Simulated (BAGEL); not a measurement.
# doublet GeHBr+: levels of theory compared

Aim: a comparison of 3 runs (ROHF/6-31G*, UHF/6-31G*, ROHF/def2-TZVPP) of doublet GeHBr+. 

The results are computed with BAGEL 1.2.2.

### 1 The structure to begin with

GeHBr+ has 3 atoms, charge +1, and is taken as a doublet. As SMILES of the parent species, `[GeH][Br]`. Geometry: relaxed at PBE0-D4/def2-TZVP. That shape belongs to the parent species and isn't relaxed for this state.

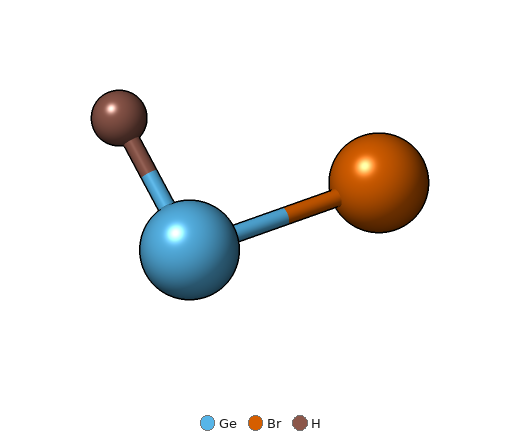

The structure, seen from a chosen angle (germanium blue, bromine orange, hydrogen brown).

### 2 A single-point energy at ROHF/6-31G(d) (density fitting with qzvpp-jkfit, spherical functions) (run 1)

job.json reads:

```json
{ "bagel" : [

{
  "title" : "molecule",
  "basis" : "6-31gs.json",
  "df_basis" : "qzvpp-jkfit",
  "angstrom" : true,
  "geometry" : [
    { "atom" : "Ge", "xyz" : [    0.359400,   -0.859900,    0.094000 ] },
    { "atom" : "Br", "xyz" : [    0.673600,    1.417200,    0.525900 ] },
    { "atom" : "H", "xyz" : [   -1.044000,   -0.622200,   -0.633200 ] }
  ]
},
{ "title" : "rohf", "charge" : 1, "nopen" : 1 },
{ "title" : "print", "file" : "orbitals.molden", "orbitals" : true }

]}
```

The basis set 6-31G* is read from a file made from the Basis Set Exchange's data (not shown).

Command:

```
$ BAGEL_NUM_THREADS=1 BAGEL job.json > job.out
```

Output:

```text
* using 1 threads per process

  ===============================================================
  ===============================================================

  *** Geometry ***

  { "atom" : "Ge", "xyz" : [      0.679168,     -1.624975,      0.177634 ] },
  { "atom" : "Br", "xyz" : [      1.272920,      2.678120,      0.993807 ] },
  { "atom" : "H", "xyz" : [     -1.972874,     -1.175788,     -1.196575 ] },

  Number of auxiliary basis functions:      550

  Since a DF basis is specified, we compute 2- and 3-index integrals:
    o Being stored without compression. Storage requirement is 0.019 GB

  Number of basis functions:       66
  Number of electrons      :       68

    * METHOD: MOLECULE                             0.85

  *** Open-shell HF ***

  === Nuclear Repulsion ===
   270.3653676676

      * DIIS with orbital gradients will be used.

  === ROHF iteration (6-31gs.json) ===
      0      -4647.36993275          0.01779526           0.33
      1      -4647.42360737          0.01305701           0.31
      2      -4647.43809461          0.00941039           0.35
      3      -4647.44687322          0.00114826           0.35
      4      -4647.44754792          0.00077690           0.35
      5      -4647.44818839          0.00049942           0.33
      6      -4647.44857891          0.00027458           0.35
      7      -4647.44875032          0.00013787           0.30
      8      -4647.44881663          0.00006345           0.29
      9      -4647.44884881          0.00003631           0.31
     10      -4647.44885595          0.00002191           0.33
     11      -4647.44886020          0.00000886           0.31
     12      -4647.44886442          0.00000329           0.31
     13      -4647.44886599          0.00000176           0.33
     14      -4647.44886594          0.00000117           0.34
     15      -4647.44886603          0.00000069           0.33
     16      -4647.44886604          0.00000037           0.33
     17      -4647.44886612          0.00000023           0.33
     18      -4647.44886613          0.00000011           0.31
     19      -4647.44886618          0.00000004           0.30
     20      -4647.44886620          0.00000002           0.29
     21      -4647.44886621          0.00000001           0.24
    * SCF iteration converged.

    * S^2 (ROHF) is 0.7500

    * Permanent dipole moment:
           (    0.385250,     2.063488,     0.445439) a.u.

    * METHOD: ROHF                                 7.71

    * METHOD: PRINT                                0.01

  ===============================================================
```

Wall time 9.3 s (1 thread of Intel Xeon at 2.50GHz (Skylake/Cascade Lake), shared host).

### 3 A single-point energy at UHF/6-31G(d) (density fitting with qzvpp-jkfit, spherical functions) (run 2)

input.json reads:

```json
{ "bagel" : [

{
  "title" : "molecule",
  "basis" : "6-31gs.json",
  "df_basis" : "qzvpp-jkfit",
  "angstrom" : "true",
  "geometry" : [
    { "atom" : "Ge", "xyz" : [    0.359400,   -0.859900,    0.094000 ] },
    { "atom" : "Br", "xyz" : [    0.673600,    1.417200,    0.525900 ] },
    { "atom" : "H", "xyz" : [   -1.044000,   -0.622200,   -0.633200 ] }
  ]
},
{ "title" : "uhf", "charge" : 1, "nopen" : 1 },
{ "title" : "print", "file" : "orbitals.molden", "orbitals" : "true" }

]}
```

The basis set 6-31G* is read from a file made from the Basis Set Exchange's data (not shown).

Command:

```
$ BAGEL_NUM_THREADS=1 BAGEL input.json > input.out
```

Output:

```text
* using 1 threads per process

  ===============================================================
  ===============================================================

  *** Geometry ***

  { "atom" : "Ge", "xyz" : [      0.679168,     -1.624975,      0.177634 ] },
  { "atom" : "Br", "xyz" : [      1.272920,      2.678120,      0.993807 ] },
  { "atom" : "H", "xyz" : [     -1.972874,     -1.175788,     -1.196575 ] },

  Number of auxiliary basis functions:      550

  Since a DF basis is specified, we compute 2- and 3-index integrals:
    o Being stored without compression. Storage requirement is 0.019 GB

  Number of basis functions:       66
  Number of electrons      :       68

    * METHOD: MOLECULE                             0.63

  *** Open-shell HF ***

  === Nuclear Repulsion ===
   270.3653676676

      * DIIS with orbital gradients will be used.

  === UHF iteration (6-31gs.json) ===
      0      -4647.36993275          0.01779526           0.33
      1      -4647.42984062          0.01285947           0.32
      2      -4647.44580733          0.00908719           0.31
      3      -4647.45362694          0.00092817           0.29
      4      -4647.45430392          0.00050208           0.30
      5      -4647.45466988          0.00026243           0.32
      6      -4647.45477502          0.00016140           0.26
      7      -4647.45482299          0.00010175           0.34
      8      -4647.45485494          0.00005172           0.34
      9      -4647.45486392          0.00003595           0.35
[... 17 lines of this table left out ...]
     27      -4647.45487062          0.00000002           0.33
     28      -4647.45487062          0.00000001           0.34
     29      -4647.45487062          0.00000001           0.30
     30      -4647.45487062          0.00000001           0.29
    * SCF iteration converged.

    * S^2 (UHF) is 0.7869

    * Permanent dipole moment:
           (    0.404085,     1.967768,     0.444514) a.u.

    * METHOD: UHF                                 10.59

    * METHOD: PRINT                                0.01

  ===============================================================
```

Wall time 12 s (1 thread of Intel Xeon at 2.50GHz (Skylake/Cascade Lake), shared host).

### 4 A single-point energy at ROHF/def2-TZVPP (density fitting with qzvpp-jkfit) (run 3)

input.json reads:

```json
{ "bagel" : [

{
  "title" : "molecule",
  "basis" : "tzvpp",
  "df_basis" : "qzvpp-jkfit",
  "angstrom" : true,
  "geometry" : [
    { "atom" : "Ge", "xyz" : [       0.359400,      -0.859900,       0.094000 ] },
    { "atom" : "Br", "xyz" : [       0.673600,       1.417200,       0.525900 ] },
    { "atom" : "H", "xyz" : [      -1.044000,      -0.622200,      -0.633200 ] }
  ]
},

{
  "title" : "rohf",
  "charge" : 1,
  "nopen" : 1
},

{
  "title" : "print",
  "file" : "orbitals.molden",
  "orbitals" : true
}

]}
```

Command:

```
$ BAGEL_NUM_THREADS=1 BAGEL input.json > input.out
```

Output:

```text
* using 1 threads per process

  ===============================================================
  ===============================================================

  *** Geometry ***

  { "atom" : "Ge", "xyz" : [      0.679168,     -1.624975,      0.177634 ] },
  { "atom" : "Br", "xyz" : [      1.272920,      2.678120,      0.993807 ] },
  { "atom" : "H", "xyz" : [     -1.972874,     -1.175788,     -1.196575 ] },

  Number of auxiliary basis functions:      550

  Since a DF basis is specified, we compute 2- and 3-index integrals:
    o Being stored without compression. Storage requirement is 0.053 GB

  Number of basis functions:      110
  Number of electrons      :       68

    * METHOD: MOLECULE                             1.00

  *** Open-shell HF ***

  === Nuclear Repulsion ===
   270.3653676676

      * DIIS with orbital gradients will be used.

  === ROHF iteration (tzvpp) ===
      0      -4647.96540915          0.01832193           0.64
      1      -4648.02836367          0.01162358           0.64
      2      -4648.04444172          0.00805348           0.68
      3      -4648.05535554          0.00099285           0.62
      4      -4648.05594936          0.00063865           0.61
      5      -4648.05650512          0.00040862           0.56
      6      -4648.05686977          0.00024910           0.57
      7      -4648.05704189          0.00012022           0.62
      8      -4648.05711758          0.00004186           0.59
      9      -4648.05715939          0.00002226           0.61
     10      -4648.05716448          0.00000966           0.57
     11      -4648.05716800          0.00000489           0.51
     12      -4648.05716909          0.00000238           0.55
     13      -4648.05716999          0.00000102           0.62
     14      -4648.05717009          0.00000052           0.62
     15      -4648.05717024          0.00000032           0.61
     16      -4648.05717027          0.00000020           0.59
     17      -4648.05717029          0.00000012           0.61
     18      -4648.05717030          0.00000005           0.60
     19      -4648.05717033          0.00000003           0.56
     20      -4648.05717035          0.00000001           0.55
     21      -4648.05717035          0.00000000           0.59
    * SCF iteration converged.

    * S^2 (ROHF) is 0.7500

    * Permanent dipole moment:
           (    0.360112,     1.969316,     0.421047) a.u.

    * METHOD: ROHF                                14.15

    * METHOD: PRINT                                0.01

  ===============================================================
```

Wall time 16 s (1 thread of Intel Xeon at 2.50GHz (Skylake/Cascade Lake), shared host).

### 5 All runs side by side

| run | level | energy (Eh) | ⟨S²⟩ | wall time |
| --- | --- | --- | --- | --- |
| 1 | ROHF/6-31G* (density fitting with qzvpp-jkfit, spherical functions) | -4647.448866 | 0.750 | 9.3 s |
| 2 | UHF/6-31G* (density fitting with qzvpp-jkfit, spherical functions) | -4647.454871 | 0.787 | 12 s |
| 3 | ROHF/def2-TZVPP (density fitting with qzvpp-jkfit) | -4648.057170 | 0.750 | 16 s |

### 6 What came out

| quantity | value |
| --- | --- |
| run 3: total energy | -4648.05717 Eh |
| run 3: ⟨S²⟩ | 0.750 |

Over the runs the total energy spans 16.553 eV. All runs together took 37 s, the longest 16 s.
